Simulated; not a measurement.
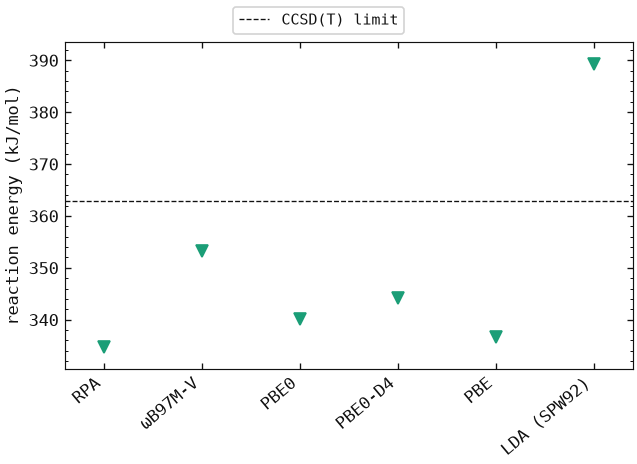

Electronic reaction energy of BGeH₅O ([BH2][GeH2][OH]) → BH₂ ([BH2]) [doublet] + GeH₃O ([OH][GeH2]) [doublet] (SMILES in brackets) at several levels (functionals in def2-TZVPP unless a basis is named), isolated molecules at PBE0-D4 triple-zeta geometries, minima by their frequencies, no zero-point or thermal terms. The line is frozen-core CCSD(T) at the basis limit (MP2 extrapolated from triple and quadruple zeta, plus CCSD(T) less MP2 in a smaller set). RPA holds a correlation term that converges slowly with the basis, so part of the distance to the limit is basis error. No dispersion term is added to PBE0 and PBE. The limit lies 11.0 kJ/mol from CCSD(T)/def2-TZVPP, so the line itself is uncertain by a part of that.

Question: What do zero-point energy and temperature add?

Answer: Zero-point change −18.5 kJ/mol; at 298.15 K and 1 bar the CCSD(T) limit plus thermal terms gives an enthalpy of reaction of 349.0 and a free energy of 303.5 kJ/mol (harmonic PBE0-D4 modes, ideal gas).

Question: Give the values.

Answer:
```csv
level,kJ/mol,less CCSD(T) limit
RPA,334.8,−28.1
ωB97M-V,353.3,−9.5
PBE0,340.1,−22.8
PBE0-D4,344.1,−18.7
PBE,336.7,−26.1
LDA (SPW92),389.2,26.4
CCSD(T) limit,362.8,0.0
```

Known limits of this run: no scalar relativity up to krypton; outer-core shells are correlated without core-valence functions, which makes the correlated values less sure.
